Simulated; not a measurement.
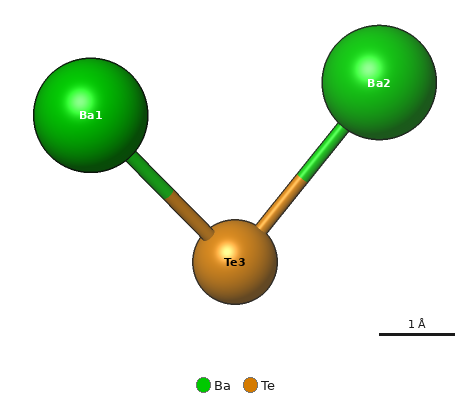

**Figure 1.** The input geometry of run A (ball-and-stick view, seen at a tilt; atoms are numbered from 1 in the order of the input). Sticks mark near contacts. Bond lengths as drawn: Ba–Te 3.13 Å.

# Ba2Te: one change and its effect

System: Ba2Te, multiplicity 5.
Method of run A: UKS r2SCAN-D4/def2-TZVP.

The geometry: r2SCAN-D4/def2-TZVP start. Text and figures count atoms from 1; the logs count them from 0 in places.

### Input file, run A
```yaml
crystal:
  periodic: [false, false, false]
  atoms:
    - {symbol: Ba, position_ang: [-1.807839, 1.206062, -0.100197]}
    - {symbol: Ba, position_ang: [2.141788, 0.345163, 0.161206]}
    - {symbol: Te, position_ang: [-0.333949, -1.551225, -0.061009]}
basis:
  gaussian: {orbitals: def2-TZVP}
magnetization: {spin_polarized: true, initial_magnetization: 4}
hamiltonian: {xc: r2scan, dispersion: d4}
scf: {lower_state_search: "off"}
output: {orbitals: {seedname: orbitals}}
relax: {f_tol: 0.02, max_steps: 100}
```

Command:
```bash
dft run in.yaml --threads 4 --pin off --events-out ev --progress --plain --max-ram 3916MiB
```

Hardware: 4 threads of Arm Neoverse V1, 23 GiB of memory available, shared host.

### Output, shortened to warnings, some set-up lines, iterations and results (run A)
```
[...]
mean field evaluation 1: about -8680.4886 eV, gradient 1.8e1 eV
mean field evaluation 2: about -8677.7768 eV, gradient 3.0e1 eV
mean field evaluation 4: about -8683.2388 eV, gradient 8.7e-1 eV
mean field evaluation 8: about -8683.2422 eV, gradient 1.8e-1 eV
mean field evaluation 16: about -8683.1143 eV, gradient 2.5e-4 eV
relax step   1: F+E_penalty+E_count = -8683.12670441 eV  Δ(F+E_penalty+E_count) = +0.000e0 eV  max|allowed force component| = 1.859e0 eV/Å  Δτ_max = 0.0000 Å  (23 SCF iters, …
mean field evaluation 32: about -8683.5201 eV, gradient 2.8e-2 eV
relax step   2: F+E_penalty+E_count = -8683.40245527 eV  Δ(F+E_penalty+E_count) = -2.758e-1 eV  max|allowed force component| = 6.268e-1 eV/Å  Δτ_max = 0.1257 Å  (33 SCF …
relax step   3: F+E_penalty+E_count = -8683.46226069 eV  Δ(F+E_penalty+E_count) = -5.981e-2 eV  max|allowed force component| = 5.021e-2 eV/Å  Δτ_max = 0.1382 Å  (30 SCF …
relax step   4: F+E_penalty+E_count = -8683.46289097 eV  Δ(F+E_penalty+E_count) = -6.303e-4 eV  max|allowed force component| = 1.199e-2 eV/Å  Δτ_max = 0.0096 Å  (32 SCF …
Total energy: -8683.46294176 eV, -319.1113772473 hartree
Atom 0 at    -1.770251     1.337620    -0.094361 Å, force    -0.003871    -0.005445    -0.000407 eV/Å
Atom 1 at     2.161786     0.480665     0.165880 Å, force     0.001307    -0.006548    -0.000064 eV/Å
Atom 2 at    -0.391535    -1.818284    -0.071519 Å, force     0.002564     0.011993     0.000470 eV/Å
Dipole moment:     0.124940     0.580199     0.022821 e Å
Checks for a lower state left out: stability, starts, cluster_reference, orbital_swaps, neighbouring_geometries, increment
```

The input of run B differs as follows (lines with − go, lines with + come):
```diff
-magnetization: {spin_polarized: true, initial_magnetization: 4}
+magnetization: {spin_polarized: true, initial_magnetization: 2}
```

What does this change do to the results?

With the same method and basis, run B lies 51.8 kcal/mol lower. The HOMO goes from −2.53 to −2.79 eV. The LUMO goes from −4.45 to −2.00 eV. Where the LUMO lies below the HOMO, the two belong to different spins, or the levels aren't filled from the bottom. The dipole moment goes from 2.85 to 3.76 D. On the same kind of shared host run B took about 1.7 times as long.

### Output, shortened to warnings, some set-up lines, iterations and results (run B)
```
[...]
mean field evaluation 1: about -8680.6227 eV, gradient 2.4e1 eV
mean field evaluation 2: about -8581.3780 eV, gradient 7.6e1 eV
mean field evaluation 4: about -8684.9570 eV, gradient 1.0e1 eV
mean field evaluation 8: about -8685.5680 eV, gradient 3.2e-1 eV
mean field evaluation 16: about -8685.5099 eV, gradient 9.0e-1 eV
relax step   1: F+E_penalty+E_count = -8685.56696271 eV  Δ(F+E_penalty+E_count) = +0.000e0 eV  max|allowed force component| = 2.202e-1 eV/Å  Δτ_max = 0.0000 Å  (56 SCF iters, …
mean field evaluation 32: about -8685.6243 eV, gradient 3.5e-2 eV
relax step   2: F+E_penalty+E_count = -8685.63758652 eV  Δ(F+E_penalty+E_count) = -7.062e-2 eV  max|allowed force component| = 2.150e-1 eV/Å  Δτ_max = 0.1701 Å  (53 SCF …
relax step   3: F+E_penalty+E_count = -8685.68522194 eV  Δ(F+E_penalty+E_count) = -4.764e-2 eV  max|allowed force component| = 2.369e-1 eV/Å  Δτ_max = 0.1951 Å  (40 SCF …
mean field evaluation 64: about -8685.6754 eV, gradient 1.9e-5 eV
relax step   4: F+E_penalty+E_count = -8685.70968333 eV  Δ(F+E_penalty+E_count) = -2.446e-2 eV  max|allowed force component| = 3.121e-2 eV/Å  Δτ_max = 0.2000 Å  (36 SCF …
relax step   5: F+E_penalty+E_count = -8685.71084741 eV  Δ(F+E_penalty+E_count) = -1.164e-3 eV  max|allowed force component| = 1.169e-2 eV/Å  Δτ_max = 0.0536 Å  (27 SCF …
relax step   6: F+E_penalty+E_count = -8685.71105052 eV  Δ(F+E_penalty+E_count) = -2.031e-4 eV  max|allowed force component| = 8.977e-4 eV/Å  Δτ_max = 0.0306 Å  (30 SCF …
Total energy: -8685.71109811 eV, -319.1939954691 hartree
Atom 0 at    -2.443339     1.104866    -0.148000 Å, force    -0.000424    -0.000377    -0.000039 eV/Å
Atom 1 at     2.678792    -0.011485     0.191007 Å, force     0.000228    -0.000521     0.000004 eV/Å
Atom 2 at    -0.235453    -1.093381    -0.043007 Å, force     0.000196     0.000898     0.000036 eV/Å
Dipole moment:     0.164749     0.765050     0.030093 e Å
Checks for a lower state left out: stability, starts, cluster_reference, orbital_swaps, neighbouring_geometries, increment
```

### The two runs side by side

| quantity | run A | run B |
| --- | --- | --- |
| outcome | converged | converged |
| total energy (hartree) | −319.111377 | −319.193995 |
| HOMO (eV) | −2.53 | −2.79 |
| LUMO (eV) | −4.45 | −2.00 |
| dipole moment (D) | 2.85 | 3.76 |
| ⟨S²⟩ | 6.006 | 2.001 |
| largest force (eV/Å) | 0.012 | 0.001 |
| basis functions | 130 | 130 |
| wall time (shared host) | 18 s | 31 s |
